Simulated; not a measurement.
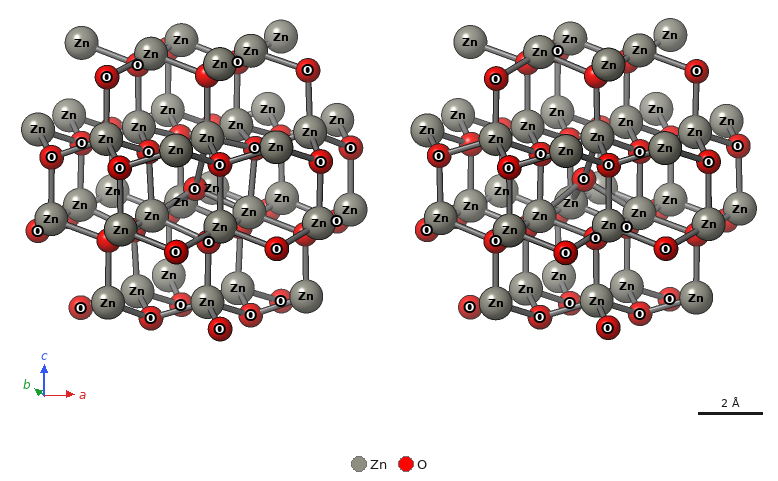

Two geometries of a defect cell of composition Zn₄₈O₄₉ (cell charge +1), drawn at one scale. One is the start of a relaxation, the other its converged end. Style: ball-and-stick. Shown: the atoms within 5.8 Å of the atom that moves most (axes of the cell of the calculation (origin shifted)), slightly off an axis.

These are results of an electronic-structure code, DFT, PBEsol, PAW, plane waves, not measurements. (plane-wave cutoff 420 eV; k-point mesh 1 × 1 × 1; mesh shifted by (0.25, 0.25, 0.25); collinear spin; atoms relaxed in a fixed cell; force threshold 0.03 eV/Å; at most 80 steps)

### Which of the two is the end point?

The left one is the relaxed one. The atom that moves furthest is an O atom (0.31 Å roughly along [0 1 −3]). By element the largest moves are O 0.31 Å, Zn 0.13 Å. The cell stays as it was. Near-neighbour distances that change, for instance: O–Zn 2.180 → 1.929 Å, O–Zn 2.440 → 2.641 Å, O–Zn 2.087 → 1.928 Å, O–Zn 2.124 → 1.970 Å. Bond angles that change, for instance: O–Zn–O 109.6° → 123.9°, O–Zn–O 62.2° → 75.1°, O–Zn–O 61.2° → 73.8°. The energy falls by 1.480 eV per cell of the calculation in 6 geometry steps. The largest force component goes from 1.6 to 0.0066 eV/Å. The program noted that the starting moments weren't kept.

Limits of the set-up: the cell is charged, on a uniform background, and energies carry no finite-size correction.

Cost: the PBEsol relaxation behind this (97 atoms in its input) took 15 s of wall time on one NVIDIA GB200 GPU, with 8 threads of Arm Neoverse V2. Command: `dft run in.yaml --threads 8 --pin off --max-ram 118750MiB --runs-dir r --events-out ev --progress --plain --backend cuda --devices 0, --max-vram 170GiB`. The host was shared, and the program was a development build.
